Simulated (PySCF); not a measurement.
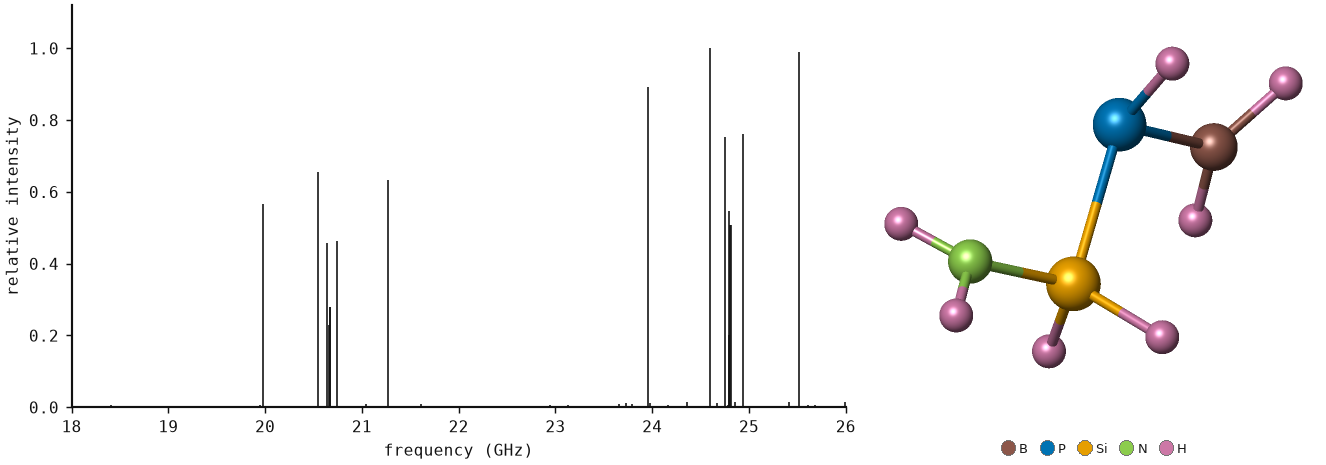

BSiPNH₇, SMILES BP[SiH2]N. Simulated rotational absorption lines between 18 and 26 GHz at 10 K: rigid rotor with the equilibrium constants and dipole of one optimised conformer (PBE0-D3(BJ)/def2-SVP, PySCF 2.14.0), commonest isotopes; no centrifugal distortion, hyperfine structure, internal rotation or nuclear-spin weights; lines within 1 MHz of each other are summed.

**What are the rotational constants, and what kind of rotor is it?**

Rotational constants A, B, C = 11.50, 2.195, 1.935 GHz; Ray's κ = −0.95, a near-prolate asymmetric top.

**Which dipole components drive the lines?**

|μa|, |μb|, |μc| = 2.38, 0.37, 0.09 D; a-type lines carry 98 % of the intensity in this range.

Known limits of this run: coarse grid, loose stop and no frequency check, small forces are noise and the end may be a saddle.

The PBE0-D3(BJ)/def2-SVP geometry optimisation behind this (11 atoms in its input) needed 29 s on one thread of Arm Neoverse V1, with a peak memory of 0.41 GiB. The host was shared with other jobs, which can slow a run.
